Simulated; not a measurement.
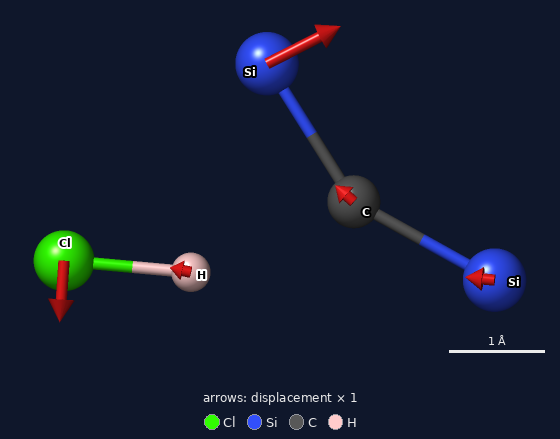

This is a relaxation of CHClSi₂. The starting structure is drawn; red arrows show the displacements, at their true length. The two geometries are superimposed by the best rigid fit.

Style: ball-and-stick. Shown face on.



These are results of RKS PBE0-D4/def2-TZVP, not measurements.

Input file:
```yaml
crystal:
  periodic: [false, false, false]
  atoms:
    - {symbol: Cl, position_ang: [-1.982732, -2.190873, 0.960677]}
    - {symbol: Si, position_ang: [-1.835366, 0.598414, -0.152531]}
    - {symbol: Si, position_ang: [1.460515, 0.386387, -0.637102]}
    - {symbol: C, position_ang: [-0.182227, 0.091151, -0.245849]}
    - {symbol: H, position_ang: [-0.929136, -1.480645, 0.490029]}
basis:
  gaussian: {orbitals: def2-TZVP}
hamiltonian: {xc: pbe0, dispersion: d4}
relax: {f_tol: 0.005, max_steps: 200}
```

Command:
```bash
dft run in.yaml --threads 2 --pin off --events-out ev --progress --plain --max-ram 4352MiB
```

What happened in the run?

Answer. Over 10 accepted moves (12 points after the start) the energy falls by 15.5 kJ/mol. Largest force component: 0.98 eV/Å at the start, 0.0013 eV/Å at the end. The line search rejected the trial steps at points 5, 10 of the run, counted from 0. The largest move after the best rigid fit is that of Si2, 0.88 Å. Largest moves by element: Si 0.88 Å, Cl 0.66 Å, C 0.27 Å, H 0.23 Å. Among the contacts that change: Cl1–Si2 3.007 → 4.344 Å, Si2–Si3 3.338 → 2.974 Å, Cl1–H5 1.355 → 1.308 Å, Si2–C4 1.732 → 1.692 Å. Among the angles between lasting bonds that change: Si2–C4–Si3 151.2° → 123.1°.

Run time: the PBE0-D4/def2-TZVP run behind this (5 atoms in its input) took 41 s on 2 threads of Arm Neoverse V1. The host was shared, so the time is rough. The program was a development build.
